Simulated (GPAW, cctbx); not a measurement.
# How the k-point mesh changes the density of TaSe₂

TaSe₂ in the trigonal space group P3̄m1, with a = 3.465 Å and c = 7.192 Å. Three structure factors of the conventional cell, by PBE in GPAW, with meshes from 3 × 3 × 1 to 6 × 6 × 3 at a cutoff of 450 eV. The geometry is the one relaxed with PBE.

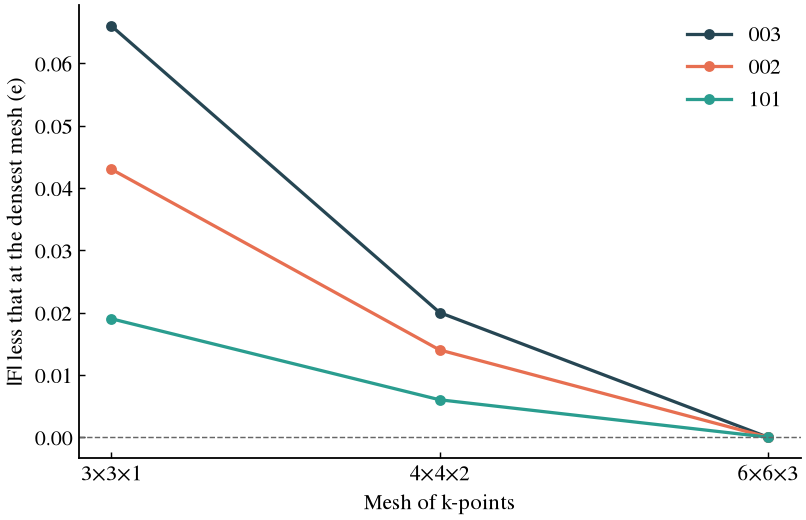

At 3 × 3 × 1 the worst of the three is off by 0.066 e from the last run. From 4 × 4 × 2 on, all three stay within 0.02 e of it. Bonding changes these structure factors by 0.40, 0.23 and 0.23 e.

Unless a measurement is named, the values are calculated.

What the underlying runs cost (TaSe2), on shared hosts:

| program | run | level | atoms | k-mesh | cutoff | hardware | runs | wall time |
| --- | --- | --- | --- | --- | --- | --- | --- | --- |
| GPAW | SCF and density | PBE | 3 | 6×6×3 | 450 eV | 4 MPI ranks of Intel Xeon Platinum 8559C (Emerald Rapids) | 1 | 6.5 s |
| cctbx | structure factors | – | – | – | – | 1 thread of Intel Xeon Platinum 8559C (Emerald Rapids) | 2 | 0.2 to 0.21 s each |
| GPAW | SCF and density | PBE | 3 | 4×4×2 | 450 eV | 4 MPI ranks of Intel Xeon Platinum 8559C (Emerald Rapids) | 1 | 5 s |
| GPAW | SCF and density | PBE | 3 | 3×3×1 | 450 eV | 4 MPI ranks of Intel Xeon Platinum 8559C (Emerald Rapids) | 1 | 4.8 s |

Each time is that of one step. Some steps read the files of earlier runs, which need not all be listed here.
